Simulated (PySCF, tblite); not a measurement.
# C₃H₂F₆O: changes of charge, part 2 of 2

tblite 0.8.0 and PySCF 2.14.0. Atoms count from 0. Earlier steps stand in the parts before.

## Step 9: Optimising the geometry at PBE0-D3(BJ)/def2-SVP

This step treats C₃H₂F₆O+ (doublet), labelled `[OH+]C(C(F)(F)F)C(F)(F)F` (the label fixes atoms and charge, not where charge and spin sit).

The job: settings as JSON, then the geometry in Å.

```
{"job": {"xc": "PBE0", "basis": "def2-SVP", "d3": "d3bj", "grid": 1, "kind": "geom"}, "charge": 1, "multiplicity": 2}
O     -1.160075     0.123954     1.098890
C     -0.523172    -0.102313    -0.038305
C      0.241273     1.269121    -0.515911
F     -0.746908     2.104098    -0.757222
F      1.015314     1.722006     0.427969
F      0.913018     1.032585    -1.613160
C      0.677562    -1.192688     0.215962
F      1.330249    -1.387597    -0.900745
F      0.032726    -2.285914     0.563019
F      1.471501    -0.795246     1.168146
H     -2.127083    -0.036539     1.141063
H     -1.115836    -0.463676    -0.896839
```

Output:

```text
step   0  E = -788.04238482  max force = 0.019799
step   1  E = -788.04250328  max force = 0.012059
step   2  E = -788.04334156  max force = 0.004156
step   3  E = -788.04371050  max force = 0.002029
step   4  E = -788.04399675  max force = 0.002376
step   5  E = -788.04416662  max force = 0.002878
step   6  E = -788.04421274  max force = 0.001307
step   7  E = -788.04421759  max force = 0.000443
optimisation converged
```

Wall time 3.8 min (1 thread of Arm Neoverse N1, shared host); peak memory 0.61 GiB.

Step by step:

| step | energy from step 0 (eV) | largest force component (eV/Å) |
| --- | --- | --- |
| 0 | 0.0000 | 1.0181 |
| 1 | -0.0032 | 0.6201 |
| 2 | -0.0260 | 0.2137 |
| 3 | -0.0361 | 0.1043 |
| 4 | -0.0439 | 0.1222 |
| 5 | -0.0485 | 0.1480 |
| 6 | -0.0497 | 0.0672 |
| 7 | -0.0499 | 0.0228 |

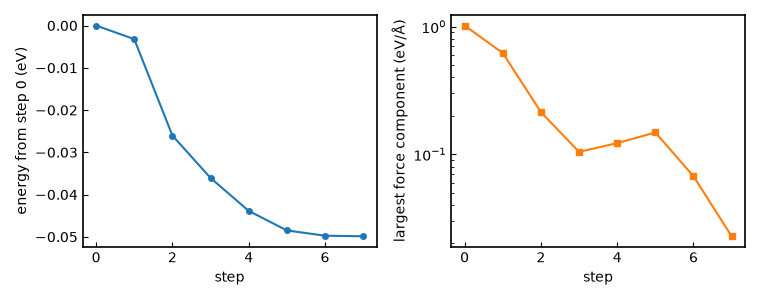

Energy and force, step by step.

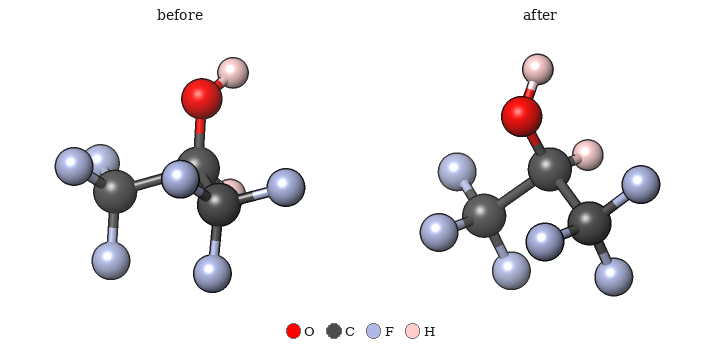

Before and after, at one scale.

Distances of close pairs at the start and the end, largest changes first:

| bond | before (Å) | after (Å) | change (Å) |
| --- | --- | --- | --- |
| C1–C2 | 1.641 | 1.660 | +0.019 |
| C1–C6 | 1.642 | 1.659 | +0.018 |
| C6–F7 | 1.308 | 1.298 | -0.010 |
| C2–F5 | 1.308 | 1.298 | -0.010 |
| C2–F3 | 1.316 | 1.308 | -0.009 |
| C6–F8 | 1.316 | 1.308 | -0.008 |
| C6–F9 | 1.302 | 1.295 | -0.007 |
| C2–F4 | 1.302 | 1.296 | -0.006 |

The final coordinates are the input of the step that follows.

| at the end point | value |
| --- | --- |
| point group (found at 0.08 Å tolerance) | Cs |
| rotational constants (GHz, main isotopes) | 2.111, 1.084, 0.958 |
| ⟨S²⟩ | 0.754 |

## Step 10: Single point (C3H2F6O): PBE0-D3(BJ)/ma-def2-SVP

Geometry: PBE0-D3(BJ)/def2-SVP, that of another charge or spin state.

The job: settings as JSON, then the geometry in Å.

```
{"job": {"kind": "sp", "xc": "PBE0", "basis": "ma-def2-SVP", "d3": "d3bj", "grid": 2}, "charge": 0, "multiplicity": 1}
O     -0.203989     0.348496     1.525456
C     -0.446804    -0.013200     0.277479
C      0.046237     1.217245    -0.722179
F     -0.764557     2.195313    -0.413029
F      1.281723     1.511862    -0.466876
F     -0.130516     0.828127    -1.948049
C      0.527565    -1.308561    -0.077603
F      0.368274    -1.597533    -1.332804
F      0.055526    -2.255426     0.691350
F      1.755254    -1.015719     0.213571
H     -0.989096     0.350550     2.110987
H     -1.490495    -0.272930     0.032893
```

Output:

```text
coarse grid: 12104 points
cycle   1  E = -788.1092191993  dE =  2.001e+00  |g| = 1.184e+00  |ddm| = 4.273e+00
cycle   2  E = -787.8657520114  dE =  2.435e-01  |g| = 1.712e+00  |ddm| = 2.594e+00
cycle   3  E = -788.3510497323  dE = -4.853e-01  |g| = 8.982e-02  |ddm| = 1.591e+00
cycle   4  E = -788.3519993958  dE = -9.497e-04  |g| = 5.545e-02  |ddm| = 1.556e-01
cycle   5  E = -788.3525195770  dE = -5.202e-04  |g| = 9.848e-03  |ddm| = 5.922e-02
cycle   6  E = -788.3525340371  dE = -1.446e-05  |g| = 2.587e-03  |ddm| = 1.248e-02
cycle   7  E = -788.3525353469  dE = -1.310e-06  |g| = 5.350e-04  |ddm| = 3.198e-03
final grid: 125200 points
cycle   8  E = -788.4593995773  dE = -4.307e-05  |g| = 7.588e-03  |ddm| = 5.254e-02
cycle   9  E = -788.4593910411  dE =  8.536e-06  |g| = 1.042e-02  |ddm| = 1.523e-02
cycle  10  E = -788.4594095862  dE = -1.855e-05  |g| = 3.797e-04  |ddm| = 9.102e-03
cycle  11  E = -788.4594096075  dE = -2.130e-08  |g| = 2.166e-04  |ddm| = 7.449e-04
cycle  12  E = -788.4594096165  dE = -9.082e-09  |g| = 5.055e-05  |ddm| = 2.740e-04
converged SCF energy = -788.4594096165
```

Run time: 19 s. Hardware: 1 thread of Arm Neoverse N1, shared host; peak memory 0.65 GiB.

## Step 11: Single point (C₃H₂F₆O+ (doublet), [OH+]C(C(F)(F)F)C(F)(F)F): PBE0-D3(BJ)/ma-def2-SVP

Geometry: PBE0-D3(BJ)/def2-SVP.

Settings changed since step 10:

```diff
@@ -1,2 +1,2 @@
-{"job": {"kind": "sp", "xc": "PBE0", "basis": "ma-def2-SVP", "d3": "d3bj", "grid": 2}, "charge": 0, "multiplicity": 1}
+{"job": {"kind": "sp", "xc": "PBE0", "basis": "ma-def2-SVP", "d3": "d3bj", "grid": 2}, "charge": 1, "multiplicity": 2}
 O     -0.203989     0.348496     1.525456
```

Output:

```text
final grid: 125200 points
cycle   1  E = -787.9958658319  dE =  2.374e-02  |g| = 4.140e-01  |ddm| = 9.160e-01
cycle   2  E = -787.8600951819  dE =  1.358e-01  |g| = 7.113e-01  |ddm| = 1.120e+00
cycle   3  E = -788.0618260710  dE = -2.017e-01  |g| = 9.686e-02  |ddm| = 7.452e-01
cycle   4  E = -788.0655392818  dE = -3.713e-03  |g| = 2.869e-02  |ddm| = 1.268e-01
cycle   5  E = -788.0658093343  dE = -2.701e-04  |g| = 1.129e-02  |ddm| = 2.888e-02
cycle   6  E = -788.0658507817  dE = -4.145e-05  |g| = 2.698e-03  |ddm| = 9.298e-03
cycle   7  E = -788.0658543717  dE = -3.590e-06  |g| = 1.488e-03  |ddm| = 3.903e-03
cycle   8  E = -788.0658556121  dE = -1.240e-06  |g| = 5.536e-04  |ddm| = 2.453e-03
cycle   9  E = -788.0658557871  dE = -1.750e-07  |g| = 2.377e-04  |ddm| = 1.049e-03
cycle  10  E = -788.0658558104  dE = -2.323e-08  |g| = 1.060e-04  |ddm| = 3.391e-04
cycle  11  E = -788.0658558156  dE = -5.189e-09  |g| = 3.542e-05  |ddm| = 1.656e-04
converged SCF energy = -788.0658558156
```

Run time: 43 s. Hardware: 1 thread of Arm Neoverse N1, shared host; peak memory 0.71 GiB.

## Step 12: Single point (C3H2F6O): PBE0-D3(BJ)/ma-def2-SVP in acetonitrile

Geometry: PBE0-D3(BJ)/def2-SVP.

The job: settings as JSON, then the geometry in Å.

```
{"job": {"kind": "sp", "xc": "PBE0", "basis": "ma-def2-SVP", "d3": "d3bj", "grid": 2, "solvent": "acetonitrile"}, "charge": 0, "multiplicity": 1}
O     -1.238810     0.254237     1.016672
C     -0.458233    -0.021064    -0.091436
C      0.216037     1.287774    -0.499109
F     -0.704328     2.155991    -0.906133
F      0.886202     1.834377     0.503510
F      1.061684     1.077316    -1.508318
C      0.535971    -1.147126     0.207962
F      1.123078    -1.590324    -0.897781
F     -0.148583    -2.168561     0.747263
F      1.473384    -0.790132     1.073006
H     -1.701574    -0.550954     1.274043
H     -1.038656    -0.352371    -0.974758
```

Output:

```text
final grid: 125200 points
cycle   1  E = -788.5003436746  dE = -1.202e-03  |g| = 2.758e-02  |ddm| = 3.473e-01
cycle   2  E = -788.5002940007  dE =  4.967e-05  |g| = 3.431e-02  |ddm| = 7.800e-02
cycle   3  E = -788.5004926462  dE = -1.986e-04  |g| = 4.083e-03  |ddm| = 3.286e-02
cycle   4  E = -788.5004955529  dE = -2.907e-06  |g| = 7.115e-04  |ddm| = 5.703e-03
cycle   5  E = -788.5004956396  dE = -8.668e-08  |g| = 3.427e-04  |ddm| = 1.349e-03
cycle   6  E = -788.5004956588  dE = -1.920e-08  |g| = 1.041e-04  |ddm| = 4.589e-04
cycle   7  E = -788.5004956606  dE = -1.792e-09  |g| = 1.660e-05  |ddm| = 1.074e-04
converged SCF energy = -788.5004956606
```

It took 19 s on 1 thread of Arm Neoverse N1, shared host; peak memory 0.71 GiB.

## Step 13: Single point (C₃H₂F₆O+ (doublet), [OH+]C(C(F)(F)F)C(F)(F)F): PBE0-D3(BJ)/ma-def2-SVP in acetonitrile

Geometry: PBE0-D3(BJ)/def2-SVP.

The job: settings as JSON, then the geometry in Å.

```
{"job": {"kind": "sp", "xc": "PBE0", "basis": "ma-def2-SVP", "d3": "d3bj", "grid": 2, "solvent": "acetonitrile"}, "charge": 1, "multiplicity": 2}
O     -0.203989     0.348496     1.525456
C     -0.446804    -0.013200     0.277479
C      0.046237     1.217245    -0.722179
F     -0.764557     2.195313    -0.413029
F      1.281723     1.511862    -0.466876
F     -0.130516     0.828127    -1.948049
C      0.527565    -1.308561    -0.077603
F      0.368274    -1.597533    -1.332804
F      0.055526    -2.255426     0.691350
F      1.755254    -1.015719     0.213571
H     -0.989096     0.350550     2.110987
H     -1.490495    -0.272930     0.032893
```

Output:

```text
final grid: 125200 points
cycle   1  E = -788.1689054457  dE = -2.881e-03  |g| = 3.557e-02  |ddm| = 3.094e-01
cycle   2  E = -788.1685930561  dE =  3.124e-04  |g| = 4.803e-02  |ddm| = 7.845e-02
cycle   3  E = -788.1694336979  dE = -8.406e-04  |g| = 8.888e-03  |ddm| = 4.482e-02
cycle   4  E = -788.1694632947  dE = -2.960e-05  |g| = 3.718e-03  |ddm| = 9.828e-03
cycle   5  E = -788.1694739430  dE = -1.065e-05  |g| = 3.242e-03  |ddm| = 7.489e-03
cycle   6  E = -788.1694805243  dE = -6.581e-06  |g| = 7.126e-04  |ddm| = 6.861e-03
cycle   7  E = -788.1694808397  dE = -3.155e-07  |g| = 2.580e-04  |ddm| = 1.593e-03
cycle   8  E = -788.1694808777  dE = -3.801e-08  |g| = 5.149e-05  |ddm| = 5.151e-04
cycle   9  E = -788.1694808789  dE = -1.188e-09  |g| = 2.670e-05  |ddm| = 7.810e-05
converged SCF energy = -788.1694808789
```

It took 38 s on 1 thread of Arm Neoverse N1, shared host; peak memory 0.71 GiB.

## Step 14: Changes of charge: PBE0-D3(BJ)/ma-def2-SVP

This step combines the energies above: geometries from PBE0-D3(BJ)/def2-SVP, zero-point and thermal terms from GFN2-xTB.

The job: settings as JSON, then the geometry in Å.

```
{"job": {"kind": "rx", "dirs": [1], "geom": {"xc": "PBE0", "basis": "def2-SVP", "d3": "d3bj", "grid": 1}, "level": {"xc": "PBE0", "basis": "ma-def2-SVP", "d3": "d3bj", "solvents": ["acetonitrile"]}}, "charge": 0, "multiplicity": 1}
O     -1.238810     0.254237     1.016672
C     -0.458233    -0.021064    -0.091436
C      0.216037     1.287774    -0.499109
F     -0.704328     2.155991    -0.906133
F      0.886202     1.834377     0.503510
F      1.061684     1.077316    -1.508318
C      0.535971    -1.147126     0.207962
F      1.123078    -1.590324    -0.897781
F     -0.148583    -2.168561     0.747263
F      1.473384    -0.790132     1.073006
H     -1.701574    -0.550954     1.274043
H     -1.038656    -0.352371    -0.974758
```

Output (the driver's rows laid out field by field):

```text
ionisation and electron attachment, PBE0-D3(BJ)/ma-def2-SVP // PBE0-D3(BJ)/def2-SVP

row 1
  change                  oxidation
  charge                  1
  multiplicity            2
  vertical_ev             12.196
  vertical_s2             0.755
  formula                 C3H2F6O
  smiles                  [OH+]C(C(F)(F)F)C(F)(F)F
  kept                    yes
  pieces                  1
  point_group             Cs
  adiabatic_electronic_ev 11.5379
  adiabatic_ev            11.4963
  free_energy_ev          11.4781
  s2                      0.754
  bonds_moved             1 2 1.528 1.66; 1 6 1.532 1.659; 0 1 1.383 1.322; 2 5 1.333 1.298
  spin_on                 0 O 0.413; 1 C 0.125; 2 C 0.099; 6 C 0.098
  charge_moved            0 O 0.293; 5 F 0.088; 8 F 0.088
  vertical_back_ev        10.7091
  relaxation_parent_ev    0.8288
  relaxation_ion_ev       0.6581
  reorganisation_ev       1.4869
  solution                solvent acetonitrile, absolute_potential_v 8.9475, solvation_parent_kj -27.9, solvation_ion_kj -272.07
```

Wall time 9.5 min (1 thread of Arm Neoverse N1, shared host); peak memory 0.71 GiB.

Energy taken up on oxidation, or given off on reduction (eV; adiabatic with zero-point energy):

| change | product | vertical | adiabatic | free energy | reorganisation | ⟨S²⟩ |
| --- | --- | --- | --- | --- | --- | --- |
| oxidation (multiplicity 2) | [OH+]C(C(F)(F)F)C(F)(F)F | 12.20 | 11.50 | 11.48 | 1.49 | 0.75 |

On oxidation to multiplicity 2 charge changes most on O0 (+0.29 e), F5 (+0.09 e), F8 (+0.09 e); the spin sits on O0 (0.41), C1 (0.12), C2 (0.10); the bond C1–C2 goes from 1.528 to 1.660 Å; the absolute potential is 8.95 V in acetonitrile.

## Step 15: Results

This closing draws on all 2 parts.

| quantity | value |
| --- | --- |
| strongest single infrared mode (GFN2-xTB) | 1118 cm⁻¹, 432 km/mol |
| zero-point energy (GFN2-xTB) | 36.0 kcal/mol |
| point group | C1 |
| rotational constants (main isotopes) | 2.13, 1.07, 0.94 GHz |
| ionisation energy (PBE0-D3(BJ)/ma-def2-SVP) | vertical 12.20 eV, adiabatic 11.50 eV |

**Reading.** No mode is imaginary among the 30: a minimum at this level. The strongest single mode, at 1118 cm⁻¹, is carried by C6, C2, F7. Unscaled tight-binding wavenumbers are off by several per cent, some by more. Its intensities can rank the bands wrongly. Over 8 steps the energy fell by 0.034 eV; of the close pairs, C1–C6 changed most, 1.545 to 1.532 Å (PBE0/def2-SVP). At PBE0-D3(BJ)/ma-def2-SVP, relaxation with the zero-point term after oxidation moves the energy taken up from 12.20 eV (vertical) to 11.50 eV (adiabatic, with zero-point energy).
